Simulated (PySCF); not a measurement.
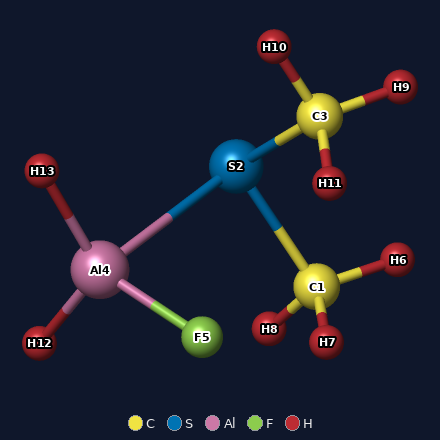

C₂H₈AlFS, SMILES C[S+](C)[AlH2-][F], singlet. Vertical core-electron binding energies by ΔSCF (SCAN, pcX-1 on the ionised atom, pcseg-1 elsewhere, spin-free X2C; PySCF, at a PBE0-D3(BJ)/def2-SVP geometry (no frequency check)), gas phase, against the vacuum level. One atom of each kind was ionised; within a panel, areas follow the number of like atoms and 2j + 1 (2p levels are split by first-order spin-orbit coupling, an approximation), each panel is scaled alone, Gaussians of 0.8 eV full width. Only the regions named are shown. Lines closer than the width merge in the curve.

Predict the Al 2p, S 2p and S 1s photoelectron lines.

```csv
level,atoms,binding energy (eV)
Al 2p1/2,Al4,80.4
Al 2p3/2,Al4,79.9
S 2p1/2,S2,172.0
S 2p3/2,S2,170.8
S 1s,S2,2478.5
```

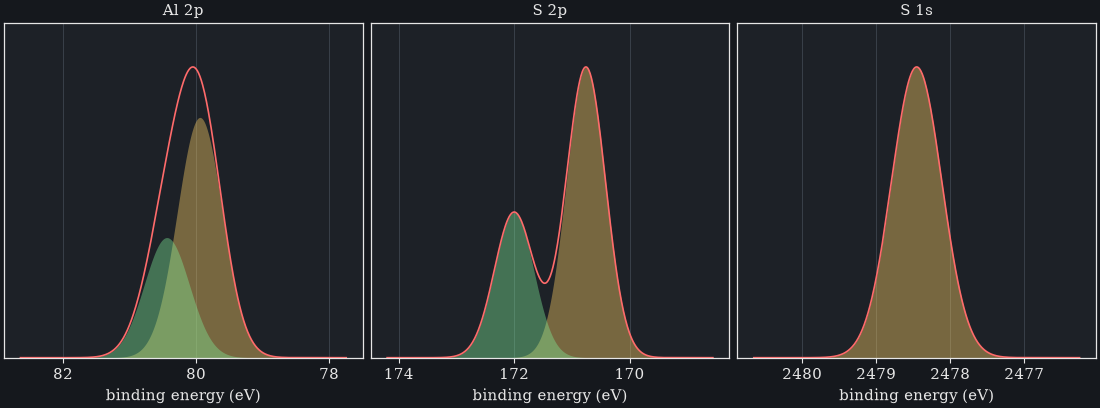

Note: one conformer of a flexible molecule.

Cost: the PySCF run behind this (13 atoms in its input) took 36 s of wall time on one thread of Arm Neoverse V1, with a peak memory of 0.52 GiB. The host was shared, so the time is rough.
